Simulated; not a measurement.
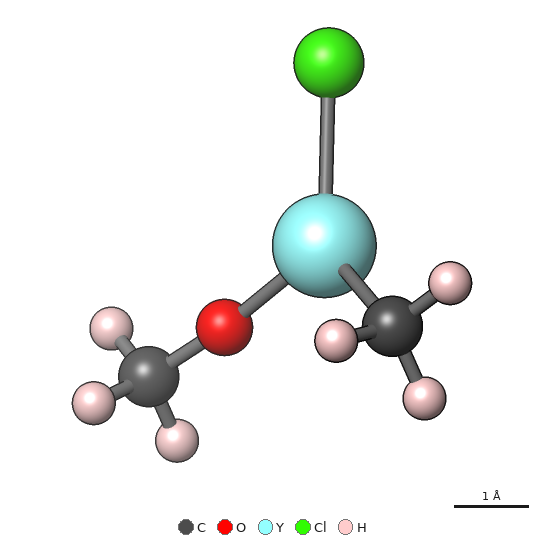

Every bond is drawn as one stick, whatever its order.

The species is neutral and a spin singlet. Computed geometry: PBE0-D4/def2-TZVP optimisation.

What does the picture show?

Formula C₂H₆ClOY. As SMILES it reads `C[O][Y]([CH3])[Cl]`. The point group is C1. Coordination, clear cases only: 2 C tetrahedral; 1 O linear.

More results for the same structure follow; atom numbers are the same in all pictures, views and colours differ.

**Electronic properties**

Properties computed with RKS B97M-V/def2-TZVPP, core potentials on Y.

What is the HOMO energy (Kohn–Sham orbital)?

Answer. −5.77 eV.

Give the LUMO energy (Kohn–Sham orbital) at this level.

Answer. −2.58 eV.

**Dipole moment**

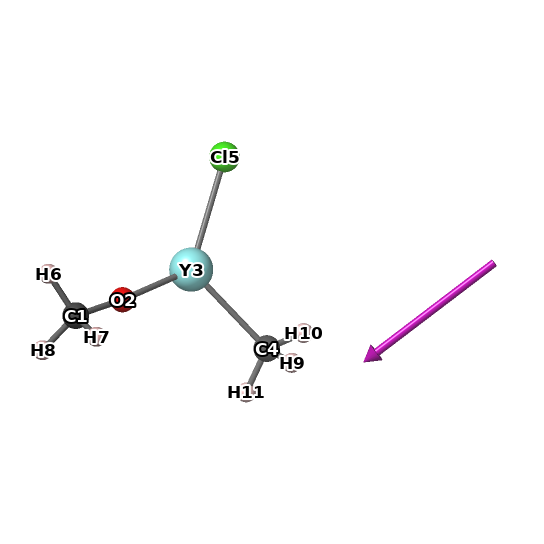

The arrow beside the molecule shows the direction of the dipole moment, from the negative to the positive end (its length means nothing). Level of theory: RKS PBE-D4/def2-TZVPP, core potentials on Y.

Estimate the dipole moment.

Answer. 3.24 D; it points from the side of Cl5 to the side of H8 (the outermost atoms at the two ends).

**Charges**

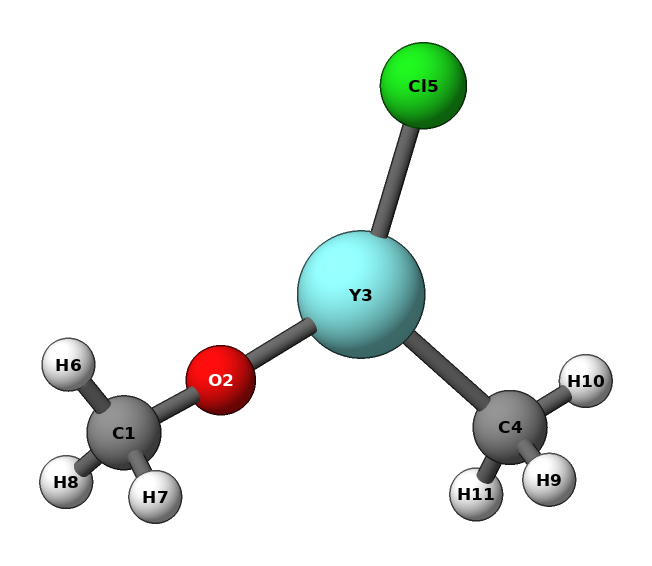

The questions are on Mulliken charges. Method: RKS r2SCAN-D4/def2-TZVPP, core potentials on Y.

List the Mulliken charges.

```tsv
atom	value (e)
C1	0.04
O2	−0.56
Y3	1.13
C4	−0.59
Cl5	−0.39
H6	0.05
H7	0.05
H8	0.05
H9	0.08
H10	0.07
H11	0.07
```

Mulliken values depend strongly on the basis set and can even reverse the polarity of a bond.

Wall-clock times with 11 atoms in the input: PBE-D4/def2-TZVPP single point, 1.3 s; r2SCAN-D4/def2-TZVPP single point, 2 s; B97M-V/def2-TZVPP single point, 4.2 s; PBE0-D4/def2-TZVP relaxation, 43 s. They ran on 4 threads of AMD EPYC 9R45. Launch command: `dft run in.yaml --threads 4 --pin off --events-out ev --progress --plain --max-ram 10444MiB`. The times give a sense of scale, and aren't a controlled comparison. The hosts were shared with other jobs. The program was a development build.
